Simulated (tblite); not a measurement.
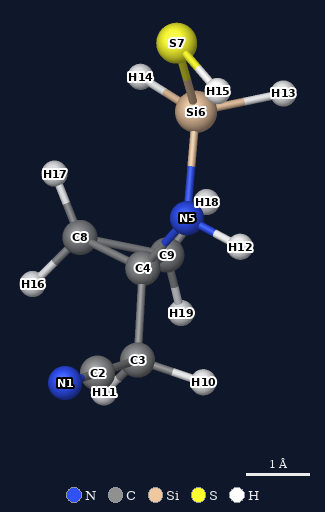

C$_{5}$H$_{10}$N$_{2}$SSi, before the relaxation. Style: ball-and-stick. Shown from a free direction.

Computed with GFN2-xTB geometry optimisation, gas phase (tblite 0.8.0).

```xyz
19

N    -0.7573   -3.5716   -0.3919
C    -1.0462   -2.4855   -0.6906
C    -1.3953   -1.1337   -1.0538
C    -0.5628   -0.0990   -0.3201
N     0.8329   -0.2156   -0.5360
Si    1.8801    0.9206    0.2689
S     3.6079   -0.1455    1.0207
C    -1.1987    0.5639    0.8420
C    -1.1188    1.3089   -0.4557
H    -1.2052   -0.9485   -2.1322
H    -2.4663   -0.9023   -0.8321
H     1.0985   -0.4594   -1.5182
H     2.4158    1.8705   -0.7332
H     1.3232    1.6711    1.3688
H     3.9264   -1.0778    0.0092
H    -2.2587    0.2574    1.1024
H    -0.6597    0.9182    1.7306
H    -0.4166    2.1366   -0.5261
H    -2.0090    1.4009   -1.1147
```

What does the optimiser find from here?

Answer. After 133 geometry steps the energy has fallen by 76.6 kJ/mol. The atom that moves furthest after the best rigid fit is H12 (2.02 Å). Largest moves by element: H 2.02 Å, S 0.62 Å, N 0.49 Å, C 0.33 Å, Si 0.19 Å. Some distances before and after: S7–H15 1.412 → 1.323 Å, C8–H16 1.134 → 1.079 Å, N5–H12 1.046 → 1.013 Å, C9–H19 1.111 → 1.080 Å. Bond angles that change, for instance: C4–N5–Si6 117.9° → 126.2°, Si6–S7–H15 104.9° → 96.9°, C4–C8–H17 124.6° → 117.4°. Cost: 2.1 s on 1 thread of Arm Neoverse N1 (shared host).

History of the run:

| step | E − E(0), kJ/mol |
| --- | --- |
| 0 | 0.00 |
| 1 | -3.00 |
| 2 | -23.32 |
| 3 | -30.09 |
| 4 | -34.27 |
| 5 | -40.70 |
| 6 | -43.90 |
| 7 | -46.09 |
| 8 | -47.16 |
| 9 | -48.31 |
| 10 | -49.35 |
| 16 | -54.09 |
| 23 | -57.41 |
| 29 | -59.41 |
| 36 | -62.56 |
| 42 | -65.70 |
| 49 | -69.81 |
| 55 | -72.69 |
| 62 | -74.57 |
| 68 | -75.37 |
| 75 | -75.55 |
| 81 | -75.83 |
| 88 | -76.24 |
| 94 | -76.33 |
| 101 | -76.46 |
| 107 | -76.50 |
| 114 | -76.54 |
| 120 | -76.57 |
| 127 | -76.59 |
| 133 | -76.61 |

Final geometry:

```xyz
19

N    -0.9721   -3.4056   -0.2696
C    -1.0740   -2.3657   -0.7326
C    -1.1746   -1.0361   -1.2801
C    -0.6031   -0.0166   -0.2947
N     0.7832   -0.2322   -0.0447
Si    1.9815    0.9798    0.1187
S     3.8220   -0.0735    0.4391
C    -1.5002    0.4727    0.8098
C    -1.1468    1.3754   -0.3385
H    -0.6107   -0.9987   -2.2174
H    -2.2244   -0.8191   -1.4887
H     0.9500   -1.1365    0.3795
H     2.0584    1.7179   -1.1392
H     1.9053    1.8651    1.2775
H     3.7282   -0.8781   -0.6072
H    -2.5052    0.0847    0.8776
H    -1.0447    0.6778    1.7658
H    -0.4737    2.1948   -0.1484
H    -1.9090    1.6029   -1.0688
```

After the run, drawn alike:

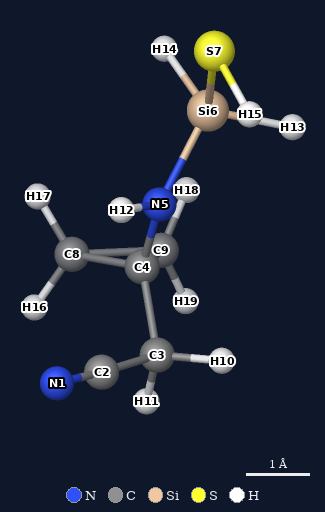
